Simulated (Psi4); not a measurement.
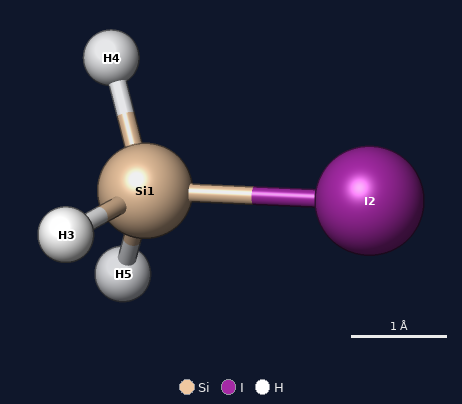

*The structure as given in the input (ball-and-stick view, seen at a tilt; atoms are numbered from 1 in the order of the input).*

Run report: SiH3I, geometry relaxation (part 1 of 4)

- system: SiH3I
- method: PBE0/def2-SVP, RKS, dispersion D4, core potentials def2 (Psi4 1.11)

The geometry comes from this level: MMFF94 from SMILES.

**Input (h3isi.py)**
```python
import psi4
from rdkit import Chem
from rdkit.Chem import AllChem

psi4.set_memory('1600 MB')
psi4.set_num_threads(1)
psi4.core.set_output_file('psi4.out', False)

rd = Chem.AddHs(Chem.MolFromSmiles('[SiH3]I'))
AllChem.EmbedMolecule(rd, randomSeed=357)
AllChem.MMFFOptimizeMolecule(rd, maxIters=2000)
atoms = '\n'.join(Chem.MolToXYZBlock(rd).splitlines()[2:])
mol = psi4.geometry('0 1\n' + atoms + '')

psi4.set_options(dict(basis='def2-SVP', geom_maxiter=60))

E, wfn = psi4.optimize("pbe0-d4", molecule=mol, return_wfn=True)
print(f'pbe0-d4 energy: {E:.10f} Eh')
print(mol.to_string(dtype='xyz', units='Angstrom'))
```

Hardware: 1 thread of INTEL XEON PLATINUM @ 2.30GHz (Emerald Rapids), 24 GiB of memory available, shared host.

Launch command:
```bash
python h3isi.py
```

**What the program printed**
```
gradient() will perform analytic gradient computation.

   => Loading Basis Set <=

    Name: DEF2-SVP
    Role: ORBITAL
    Keyword: BASIS

    !!!  WARNING: ECP capability is in beta. Please check occupations closely.  !!!

   => PBE0-D4(BJ,EEQ)ATM: Empirical Dispersion <=

        a1 =       0.400856
        a2 =       5.029288
       alp =      16.000000
        s6 =       1.000000
        s8 =       1.200655
        s9 =       1.000000
        ga =       3.000000
        gc =       2.000000
        wf =       6.000000

         ---------------------------------------------------------
                                   SCF
                              RKS Reference
                        1 Threads,   1525 MiB Core
         ---------------------------------------------------------

  ==> Geometry <==

    Molecular point group: c1
    Full point group: C1

    Geometry (in Angstrom), charge = 0, multiplicity = 1:

       Center              X                  Y                   Z               Mass
    ------------   -----------------  -----------------  -----------------  -----------------
         SI          -1.956274569898    -0.021440842394     0.052633991109    27.976926534650
         I            0.489609430102     0.005366157606    -0.013173008891   126.904471900000
         H           -2.465379569898     1.372915157606     0.010111991109     1.007825032230
         H           -2.472176569898    -0.775378842394    -1.118112008891     1.007825032230
         H           -2.408040569898    -0.678046842394     1.305629991109     1.007825032230

  Running in c1 symmetry.

  Rotational constants: A =      2.84077  B =      0.10621  C =      0.10621 [cm^-1]
  Rotational constants: A =  85164.09181  B =   3184.20608  C =   3184.20593 [MHz]
  Nuclear repulsion =  103.501523733834517

  Charge       = 0
  Multiplicity = 1
  Electrons    = 42
  Nalpha       = 21
  Nbeta        = 21

  ==> Algorithm <==

  SCF Algorithm Type is DF.
  DIIS enabled.
  MOM disabled.
  Fractional occupation disabled.
  Guess Type is SAD.
  Energy threshold   = 1.00e-08
  Density threshold  = 1.00e-08
  Integral threshold = 1.00e-12

  ==> Primary Basis <==

  Basis Set: DEF2-SVP
    Blend: DEF2-SVP
    Number of shells: 27
    Number of basis functions: 59
    Number of Cartesian functions: 62
    Spherical Harmonics?: true
    Max angular momentum: 2

  Core potential: DEF2-SVP
    Number of shells: 4
    Number of ECP primitives: 29
    Number of ECP core electrons: 28
    Max angular momentum: 3

  ==> DFT Potential <==

   => LibXC <=

    Version 7.1.2

   => Composite Functional: PBE0-D4BJEEQATM <=

    PBE0-d4bjeeqatm Hyb-GGA Exchange-Correlation Functional

    Deriv               =              1
    GGA                 =           TRUE
    Meta                =          FALSE

    Exchange Hybrid     =           TRUE
    MP2 Hybrid          =          FALSE

   => Exchange Functionals <=

    0.7500   Perdew, Burke & Ernzerhof

   => Exact (HF) Exchange <=

    0.2500               HF

   => Correlation Functionals <=

    1.0000   Perdew, Burke & Ernzerhof

   => LibXC Density Thresholds  <==

    XC_HYB_GGA_XC_PBEH:  1.00E-15

   => Molecular Quadrature <=

    Radial Scheme          =       TREUTLER
    Pruning Scheme         =           NONE
    Nuclear Scheme         =       TREUTLER

    Blocking Scheme        =         OCTREE
    BS radius alpha        =              1
    Pruning alpha          =              1
    Radial Points          =             75
    Spherical Points       =            302
    Total Points           =         107071
    Total Blocks           =            867
    Max Points             =            256
    Max Functions          =             59
    Weights Tolerance      =       1.00E-15

   => Loading Basis Set <=

    Name: (DEF2-SVP AUX)
    Role: JKFIT
    Keyword: DF_BASIS_SCF

  ==> Integral Setup <==

  DFHelper Memory: AOs need 0.012 GiB; user supplied 0.966 GiB.
  SCF_SUBTYPE=INCORE selected. In-core MEM_DF algorithm will be used.
  Using in-core AOs.

  ==> MemDFJK: Density-Fitted J/K Matrices <==

    J tasked:                   Yes
    K tasked:                   Yes
    wK tasked:                   No
    Memory [MiB]:               988
    Algorithm:                 Core
    Schwarz Cutoff:           1E-12
    Mask sparsity (%):       0.2298
    Fitting Condition:        1E-10

   => Auxiliary Basis Set <=

  Basis Set: (DEF2-SVP AUX)
    Blend: DEF2-UNIVERSAL-JKFIT
    Number of shells: 102
    Number of basis functions: 400
    Number of Cartesian functions: 524
    Spherical Harmonics?: true
    Max angular momentum: 5

  Cached 100.0% of DFT collocation blocks in 0.152 [GiB].

  Minimum eigenvalue in the overlap matrix is 9.1756353610E-03.
  Reciprocal condition number of the overlap matrix is 2.2332441590E-03.
    Using symmetric orthogonalization.

  ==> Pre-Iterations <==

  SCF Guess: Superposition of Atomic Densities via on-the-fly atomic UHF (no occupation information).

   -------------------------
    Irrep   Nso     Nmo
   -------------------------
     A         59      59
   -------------------------
    Total      59      59
   -------------------------

  ==> Iterations <==

                           Total Energy        Delta E     RMS |[F,P]|

   @DF-RKS iter SAD:  -585.77088764777079   -5.85771e+02   0.00000e+00
   @DF-RKS iter   1:  -588.68914779339866   -2.91826e+00   7.70220e-03 DIIS/ADIIS
   @DF-RKS iter   2:  -588.73811388089541   -4.89661e-02   6.72976e-03 DIIS/ADIIS
   @DF-RKS iter   3:  -588.81634427198605   -7.82304e-02   6.73453e-04 DIIS/ADIIS
   @DF-RKS iter   4:  -588.81729107783815   -9.46806e-04   3.42265e-04 DIIS/ADIIS
   @DF-RKS iter   5:  -588.81761229660435   -3.21219e-04   3.03855e-05 DIIS
   @DF-RKS iter   6:  -588.81761456548463   -2.26888e-06   6.06799e-06 DIIS
   @DF-RKS iter   7:  -588.81761465491525   -8.94306e-08   5.66692e-07 DIIS
   @DF-RKS iter   8:  -588.81761465598174   -1.06650e-09   9.63499e-08 DIIS
   @DF-RKS iter   9:  -588.81761465600869   -2.69438e-11   4.05886e-09 DIIS
  Energy and wave function converged.

  ==> Post-Iterations <==

   Electrons on quadrature grid:
      Ntotal   =   41.9999988799 ; deviation = -1.120e-06

    Orbital Energies [Eh]
    ---------------------

    Doubly Occupied:

       1A    -66.278402     2A     -6.898682     3A     -5.371802
       4A     -4.913995     5A     -4.902526     6A     -4.902526
       7A     -3.710751     8A     -3.707488     9A     -3.707488
      10A     -1.941257    11A     -1.937384    12A     -1.937384
      13A     -1.927437    14A     -1.927433    15A     -0.722548
      16A     -0.561784    17A     -0.386597    18A     -0.386596
      19A     -0.359391    20A     -0.282791    21A     -0.282791

    Virtual:

      22A     -0.026223    23A      0.040873    24A      0.040873
      25A      0.066216    26A      0.210191    27A      0.258941
      28A      0.300000    29A      0.300001    30A      0.334663
      31A      0.334663    32A      0.352083    33A      0.413468
      34A      0.413469    35A      0.435185    36A      0.435187
      37A      0.468068    38A      0.516692    39A      0.516692
      40A      0.562560    41A      0.609284    42A      0.609285
      43A      0.670411    44A      0.895075    45A      0.895075
      46A      0.957147    47A      1.362330    48A      1.493446
      49A      1.493449    50A      1.643323    51A      1.714417
      52A      1.714420    53A      1.970356    54A      2.180577
      55A      2.180578    56A     18.599520    57A     18.599520
      58A     18.789348    59A     55.950906

    Final Occupation by Irrep:
              A
    DOCC [    21 ]
    NA   [    21 ]
    NB   [    21 ]

  @DF-RKS Final Energy:  -588.81761465600869

   => Energetics <=

    Nuclear Repulsion Energy =            103.5015237338345173
    One-Electron Energy =               -1127.0051292522994117
    Two-Electron Energy =                 468.1834579716283429
    DFT Exchange-Correlation Energy =     -33.4946717727393022
    Empirical Dispersion Energy =          -0.0027953364329614
    VV10 Nonlocal Energy =                  0.0000000000000000
    Total Energy =                       -588.8176146560088000

Computation Completed

Properties will be evaluated at   0.000000,   0.000000,   0.000000 [a0]

Properties computed using the SCF density matrix

 Multipole Moments:

 ------------------------------------------------------------------------------------
     Multipole            Electronic (a.u.)      Nuclear  (a.u.)        Total (a.u.)
 ------------------------------------------------------------------------------------

 L = 1.  Multiply by 2.5417464519 to convert [e a0] to [Debye]
 Dipole X            :         42.0341956          -42.5059970           -0.4718014
 Dipole Y            :          0.4606988           -0.4658711           -0.0051723
 Dipole Z            :         -1.1309287            1.1436256            0.0126970
 Magnitude           :                                                    0.4720006

 ------------------------------------------------------------------------------------

	total time  =          4 seconds =       0.07 minutes

         ------------------------------------------------------------
                                   SCF GRAD
         ------------------------------------------------------------

  ==> Geometry <==

    Molecular point group: c1
    Full point group: C1

    Geometry (in Angstrom), charge = 0, multiplicity = 1:

       Center              X                  Y                   Z               Mass
    ------------   -----------------  -----------------  -----------------  -----------------
         SI          -1.956274569898    -0.021440842394     0.052633991109    27.976926534650
         I            0.489609430102     0.005366157606    -0.013173008891   126.904471900000
         H           -2.465379569898     1.372915157606     0.010111991109     1.007825032230
         H           -2.472176569898    -0.775378842394    -1.118112008891     1.007825032230
         H           -2.408040569898    -0.678046842394     1.305629991109     1.007825032230

  Nuclear repulsion =  103.501523733834517

  ==> Basis Set <==

  Basis Set: DEF2-SVP
    Blend: DEF2-SVP
    Number of shells: 27
    Number of basis functions: 59
    Number of Cartesian functions: 62
    Spherical Harmonics?: true
    Max angular momentum: 2

  Core potential: DEF2-SVP
    Number of shells: 4
    Number of ECP primitives: 29
    Number of ECP core electrons: 28
    Max angular momentum: 3

  ==> DFJKGrad: Density-Fitted SCF Gradients <==

    Gradient:                    1
    J tasked:                  Yes
    K tasked:                  Yes
    wK tasked:                  No
    Integrals threads:           1
    Memory [MiB]:             1144
    Schwarz Cutoff:          1E-12
    Fitting Condition:       1E-10

   => Auxiliary Basis Set <=

  Basis Set: (DEF2-SVP AUX)
    Blend: DEF2-UNIVERSAL-JKFIT
    Number of shells: 102
    Number of basis functions: 400
    Number of Cartesian functions: 524
    Spherical Harmonics?: true
    Max angular momentum: 5

   => Molecular Quadrature <=

    Radial Scheme          =       TREUTLER
    Pruning Scheme         =           NONE
    Nuclear Scheme         =       TREUTLER

    Blocking Scheme        =         OCTREE
    BS radius alpha        =              1
    Pruning alpha          =              1
    Radial Points          =             75
    Spherical Points       =            302
    Total Points           =         107071
    Total Blocks           =            867
    Max Points             =            256
    Max Functions          =             59
    Weights Tolerance      =       1.00E-15

  -Total Gradient:
     Atom            X                  Y                   Z
    ------   -----------------  -----------------  -----------------
       1        0.001320202229     0.000015038579    -0.000035502970
       2        0.000490905325     0.000005115544    -0.000013581142
       3       -0.000559992915    -0.002063475482     0.000098055073
       4       -0.000547941462     0.001094905089     0.001756095483
       5       -0.000641426225     0.000950983289    -0.001805633693

	total time  =          0 seconds =       0.00 minutes

    			-----------------------------------------

    			 OPTKING 3.0: for geometry optimizations

    			        with contributions from

    			-----------------------------------------

	                            ===> Fragment 1 <==

	 Z (Atomic Numbers)          Masses                          Geom
	      14.000000            27.976927         -3.69682316 -0.04051732  0.09946383
	      53.000000            126.904472         0.92522773  0.01014057 -0.02489338
	       1.000000             1.007825         -4.65889218  2.59443364  0.01910889
	       1.000000             1.007825         -4.67173665 -1.46525366 -2.11292547
	       1.000000             1.007825         -4.55053718 -1.28132283  2.46728310

	 - Coordinate -           - BOHR/RAD -       - ANG/DEG -
	 R(1,2)           =         4.624001           2.446916
	 R(1,3)           =         2.806243           1.485000
	 R(1,4)           =         2.806242           1.485000
	 R(1,5)           =         2.806242           1.484999
	 B(2,1,3)         =         1.908827         109.367758
	 B(2,1,4)         =         1.908818         109.367244
	 B(2,1,5)         =         1.908825         109.367594
	 B(3,1,4)         =         1.912439         109.574665
	 B(3,1,5)         =         1.912438         109.574637
	 B(4,1,5)         =         1.912442         109.574829
	 O(2,1,3,4)       =        -0.958036         -54.891427
	 O(2,1,3,5)       =         0.958030          54.891091
	 O(2,1,4,5)       =        -0.958038         -54.891509
	 O(3,1,2,4)       =         0.956219          54.787319
	 O(3,1,2,5)       =        -0.956217         -54.787173
	 O(3,1,4,5)       =         0.950790          54.476248
	 O(4,1,2,3)       =        -0.956224         -54.787575
	 O(4,1,2,5)       =         0.956222          54.787493
	 O(4,1,3,5)       =        -0.950788         -54.476153
	 O(5,1,2,3)       =         0.956218          54.787254
	 O(5,1,2,4)       =        -0.956219         -54.787318
	 O(5,1,3,4)       =         0.950788          54.476167

	        --- Internal Coordinate Step in ANG or DEG, aJ/ANG or AJ/DEG ---
	-------------------------------------------------------------------------------
	           Coordinate      Previous         Force          Change          New
	           ----------      --------        ------          ------        ------
	               R(1,2)       2.44692       -0.00394       -0.00244       2.44448
	               R(1,3)       1.48500        0.01437        0.00526       1.49026
	               R(1,4)       1.48500        0.01438        0.00526       1.49026
	               R(1,5)       1.48500        0.01438        0.00526       1.49026
	             B(2,1,3)     109.36776       -0.00002       -0.30608     109.06168
	             B(2,1,4)     109.36724       -0.00002       -0.30485     109.06239
	             B(2,1,5)     109.36759       -0.00002       -0.30472     109.06288
	             B(3,1,4)     109.57467        0.00002        0.30266     109.87733
	             B(3,1,5)     109.57464        0.00002        0.30243     109.87707
	             B(4,1,5)     109.57483        0.00002        0.30181     109.87663
	           O(2,1,3,4)     -54.89143       -0.00004       -0.46104     -55.35247
	           O(2,1,3,5)      54.89109        0.00004        0.46102      55.35211
	           O(2,1,4,5)     -54.89151       -0.00004       -0.46010     -55.35161
	           O(3,1,2,4)      54.78732        0.00001        0.15146      54.93878
	           O(3,1,2,5)     -54.78717       -0.00001       -0.15162     -54.93880
	           O(3,1,4,5)      54.47625       -0.00006       -0.76618      53.71007
	           O(4,1,2,3)     -54.78757       -0.00001       -0.15085     -54.93843
	           O(4,1,2,5)      54.78749        0.00001        0.15104      54.93853
	           O(4,1,3,5)     -54.47615        0.00006        0.76587     -53.71028
	           O(5,1,2,3)      54.78725        0.00001        0.15095      54.93821
	           O(5,1,2,4)     -54.78732       -0.00001       -0.15097     -54.93829
	           O(5,1,3,4)      54.47617       -0.00006       -0.76576      53.71041
	-------------------------------------------------------------------------------

	                                 ==> Convergence Check <==

	Measures of convergence in internal coordinates in au.

	Criteria marked as inactive (o), active & met (*), and active & unmet ( ).

	----------------------------------------------------------------------------------------------~
	   Step    Total Energy     Delta E     Max Force     RMS Force      Max Disp      RMS Disp   ~
	----------------------------------------------------------------------------------------------~
	  Convergence Criteria     1.00e-06 *    3.00e-04 *             o    1.20e-03 *             o~
	----------------------------------------------------------------------------------------------~
	     1    -588.81761466   -5.89e+02      1.75e-03      7.59e-04 o    1.34e-02      7.56e-03 o  ~
	----------------------------------------------------------------------------------------------

Next Geometry in Ang
	Fragment 1 (Ang)

	   Si  -1.9592367498  -0.0214758432   0.0527138666
	    I   0.4842108572   0.0053174531  -0.0130289503
	    H  -2.4626696716   1.3805168262   0.0097369114
	    H  -2.4695235534  -0.7794023152  -1.1245870147
	    H  -2.4050427318  -0.6815413328   1.3122561426

    Structure for next step:
    Molecular point group: c1
    Full point group: C1

    Geometry (in Angstrom), charge = 0, multiplicity = 1:
```

Cost: the Psi4 run behind this (5 atoms in its input) needed 12 s (wall time) on one thread of Intel Xeon Platinum 8581C (Emerald Rapids). The machine was shared, so the time is rough.
